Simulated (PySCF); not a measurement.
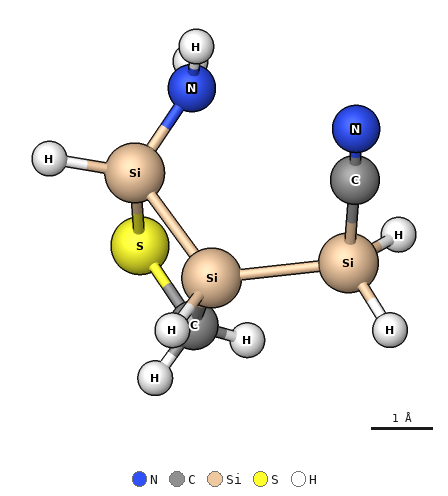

**Figure 1.** The structure as given in the input (ball-and-stick view, seen at a tilt).

**NMR shielding calculation of C2H8N2SSi3**

- system: C2H8N2SSi3
- method: GIAO PBE0/pcSseg-1 NMR shielding, non-relativistic, gas phase (PySCF 2.14.0)

The geometry comes from this level: GFN2-xTB. It belongs to a series of runs on one base structure; here: ring closed by a new Si-C bond. Figures and captions count atoms from 1; the log counts them from 0 in places.

The input:
```
{"job": {"kind": "nmr", "xc": "PBE0", "basis": "pcSseg-1"}, "charge": 0, "multiplicity": 1}
N      3.344928     1.867478    -0.618412
C      2.677637     1.011224    -0.987043
Si     1.564507    -0.390580    -1.517063
Si     0.365353    -0.951620     0.393444
C     -1.309788    -1.799794    -0.069916
S     -2.577562    -0.625139     0.567600
Si    -1.014502     0.592195     1.461199
N     -1.002835     2.112624     0.655518
H      2.498305    -1.394299    -2.043435
H      0.806466     0.167513    -2.641418
H      1.110884    -1.884436     1.263348
H     -1.475680    -2.757599     0.418367
H     -1.497404    -1.936342    -1.133359
H     -1.272599     0.641315     2.905272
H     -1.879882     2.536214     0.395108
H     -0.345428     2.820189     0.939379
```

The first line tells a small driver script what to run in PySCF; the rest is the geometry in Å.

Run as:
```bash
OMP_NUM_THREADS=1 python <driver script> task.json out
```

Output:
```
coarse grid: 15752 points
cycle   1  E = -1456.3107360207  dE =  7.311e-01  |g| = 5.725e-01  |ddm| = 3.899e+00
cycle   2  E = -1456.1690164607  dE =  1.417e-01  |g| = 9.736e-01  |ddm| = 1.702e+00
cycle   3  E = -1456.3837295219  dE = -2.147e-01  |g| = 2.119e-01  |ddm| = 1.067e+00
cycle   4  E = -1456.3927858259  dE = -9.056e-03  |g| = 5.957e-02  |ddm| = 1.729e-01
cycle   5  E = -1456.3935118348  dE = -7.260e-04  |g| = 1.455e-02  |ddm| = 6.894e-02
cycle   6  E = -1456.3935624973  dE = -5.066e-05  |g| = 3.716e-03  |ddm| = 2.221e-02
cycle   7  E = -1456.3935656949  dE = -3.198e-06  |g| = 9.062e-04  |ddm| = 6.011e-03
final grid: 134904 points
cycle   8  E = -1456.4371280638  dE = -1.979e-05  |g| = 7.793e-03  |ddm| = 2.490e-02
cycle   9  E = -1456.4371134653  dE =  1.460e-05  |g| = 1.100e-02  |ddm| = 1.914e-02
cycle  10  E = -1456.4371415681  dE = -2.810e-05  |g| = 1.162e-03  |ddm| = 1.167e-02
cycle  11  E = -1456.4371417960  dE = -2.280e-07  |g| = 6.299e-04  |ddm| = 1.084e-03
cycle  12  E = -1456.4371418789  dE = -8.286e-08  |g| = 1.194e-04  |ddm| = 4.556e-04
cycle  13  E = -1456.4371418823  dE = -3.408e-09  |g| = 2.686e-05  |ddm| = 1.408e-04
cycle  14  E = -1456.4371418825  dE = -1.664e-10  |g| = 1.071e-05  |ddm| = 4.504e-05
```

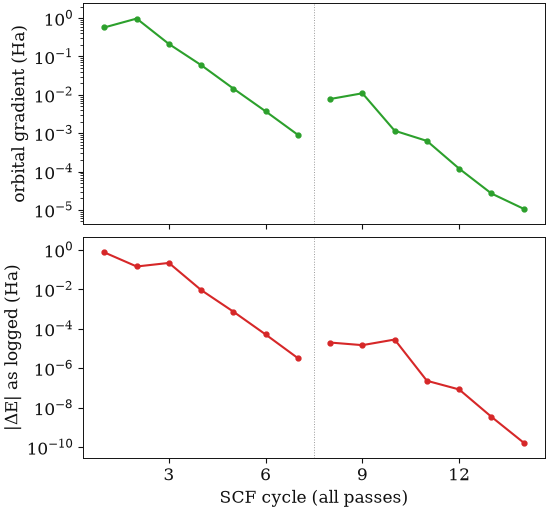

**Figure 2.** Convergence of the self-consistent field: orbital gradient and size of the energy change against the SCF cycle. The dotted line marks the change from a coarse to the final integration grid. The first 7 cycles use a coarse grid, the final grid takes over at cycle 8, and the field converges after 14 cycles in all.

```
converged SCF energy = -1456.4371418825

GIAO shielding tensors (ppm)
atom      isotropic    diamagn.    paramagn.     s11        s22        s33       span
  0 N     -100.785     337.549    -438.334   -299.996   -296.576    294.217    594.214
  1 C       64.272     263.109    -198.837    -50.533    -46.088    289.438    339.971
  2 Si     453.056     879.531    -426.475    436.738    453.221    469.208     32.469
  3 Si     394.729     881.538    -486.809    318.027    396.735    469.425    151.399
  4 C      178.843     255.824     -76.982    164.705    171.779    200.044     35.339
  5 S      551.527    1058.015    -506.488    363.033    578.047    713.501    350.468
  6 Si     341.571     878.877    -537.306    307.043    343.002    374.669     67.626
  7 N      242.757     317.358     -74.600    203.234    242.495    282.544     79.310
  8 H       27.379      26.992       0.387     23.737     25.335     33.064      9.327
  9 H       27.101      28.337      -1.235     24.301     25.296     31.707      7.406
 10 H       26.526      30.047      -3.521     23.524     25.177     30.876      7.352
 11 H       29.090      30.808      -1.719     24.107     27.336     35.826     11.719
 12 H       29.750      32.106      -2.356     25.498     27.195     36.558     11.060
 13 H       25.052      28.041      -2.989     20.554     24.148     30.454      9.900
 14 H       30.876      30.034       0.842     23.855     27.545     41.230     17.375
 15 H       31.084      31.455      -0.370     24.297     26.125     42.831     18.534
```

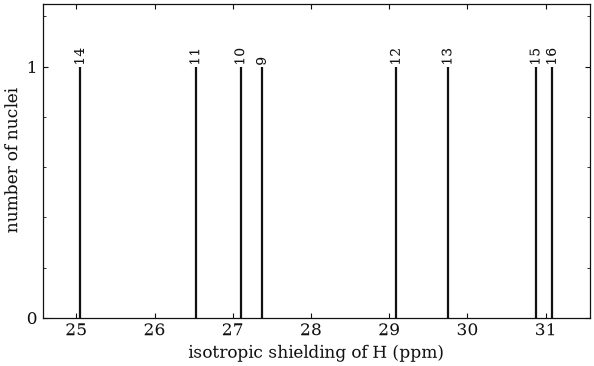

**Figure 3.** Isotropic shieldings of the hydrogen nuclei in this fixed geometry, labelled by atom number; shielding grows to the right, so chemical shift grows to the left. The least shielded is H14 (25.1 ppm), the most shielded H16 (31.1 ppm).

Results in brief:

- outcome: converged
- total energy: −1456.437142 hartree
- HOMO: −6.98 eV
- LUMO: −1.52 eV
- dipole moment: 1.78 D
- isotropic shielding, N: −100.8 to 242.8 ppm
- isotropic shielding, C: 64.3 to 178.8 ppm
- isotropic shielding, Si: 341.6 to 453.1 ppm
- isotropic shielding, S: 551.5 ppm
- isotropic shielding, H: 25.1 to 31.1 ppm
- hardware: 1 CPU thread, shared host
- wall time: 98 s
- peak memory: 0.93 GiB

Hardware: one thread of Intel Xeon at 2.5 GHz. The machine was shared with other jobs.
